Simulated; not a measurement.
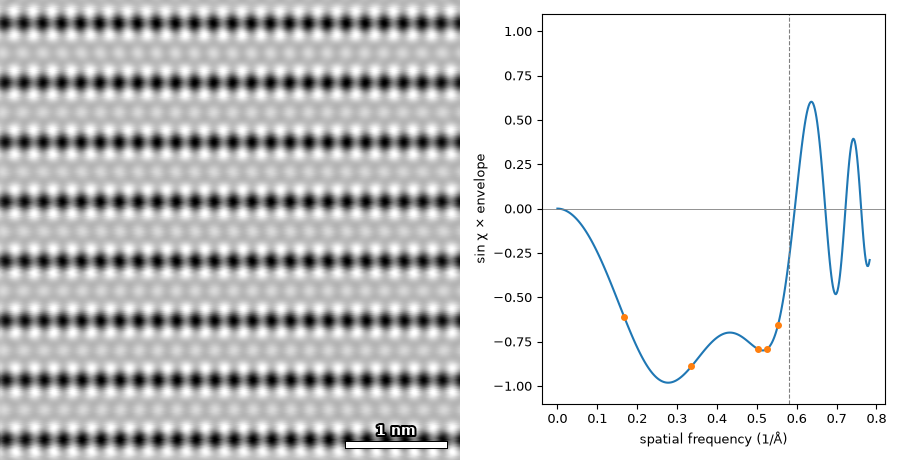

Phase-contrast TEM-like image of CmC (P6_3/mmc, No. 194) along [210]. Simulated in the weak-phase-object approximation with neutral-atom potentials: 300 kV, Cs = 0.60 mm, defocus −412 Å (negative is underfocus), defocus spread 40 Å, aperture 0.58 1/Å. A slight drift was added. Model: coordinates from a relaxation at fixed volume with DFT LDA, scalar-relativistic, plane waves, PAW; the starting structure was generated, so it need not be a known form of this composition.

The plot gives the contrast transfer function, the aperture (dashed) and the crystal's spatial frequencies that carry visible contrast (dots).

Do the atom columns appear dark or bright, and why?

Answer. Dark. With positive Cs and underfocus sin χ is negative over the pass band, so the strongest columns (Cm + C) come out darker than the background.

What point resolution do these settings give, and which lattice spacings pass?

Answer. About 1.7 Å (0.66 |Cs|^(1/4) λ^(3/4) with λ = 0.0197 Å). The spacings that carry visible contrast are {002} at 5.95 Å, {004} at 2.97 Å, {006} at 1.98 Å, {110} at 1.90 Å, {112} at 1.81 Å.

Time and hardware: the LDA fixed-volume relaxation behind this (4 atoms in its input) needed 54 s of wall time on 4 threads (processor not recorded). The program was a development build.
